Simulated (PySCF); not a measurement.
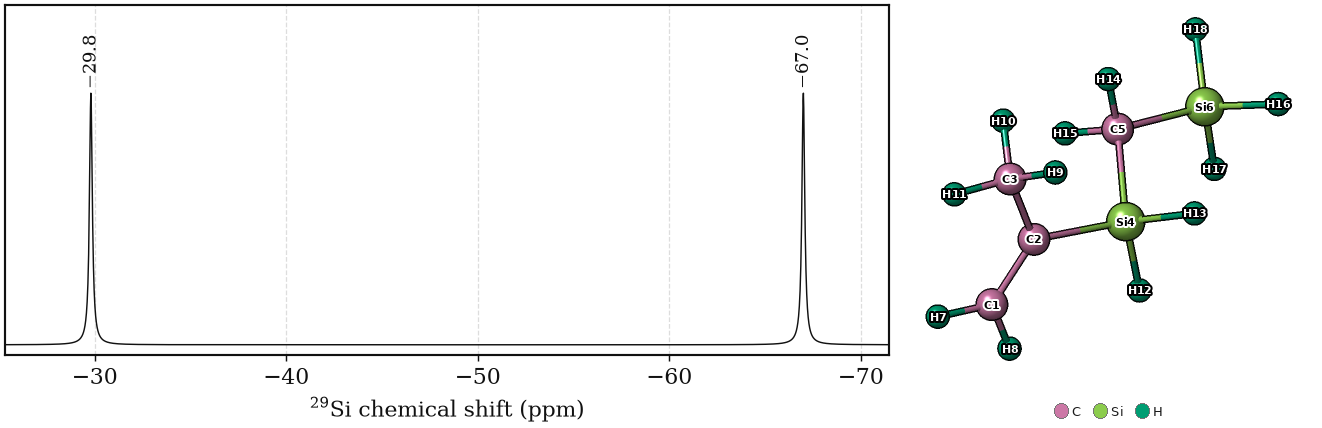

Spectrum and numbered structure of C₄H₁₂Si₂, SMILES C=C(C)[SiH2]C[SiH3]. GIAO shifts, ωB97X-D/pcSseg-1 in PySCF, at a PBE0-D3(BJ)/def2-SVP geometry (no frequency check), against TMS for ²⁹Si computed at the same level. Gas phase, fully decoupled, line heights follow the number of nuclei, widths are arbitrary (no quadrupolar broadening); values of one conformer, averaged over nuclei that symmetry or rotation about single bonds exchange, these motions taken as fast; other conformers aren't averaged in.

> Assign the ²⁹Si signals to the numbered atoms.

```csv
δ (ppm),nuclei,atoms
−29.8,1,Si4
−67.0,1,Si6
```

Run time: the wB97X-D/pcSseg-1 NMR shielding run behind this (18 atoms in its input) needed 30 s of wall time on one thread of Intel Xeon Platinum 8559C, with a peak memory of 1 GiB. The host was shared with other jobs.
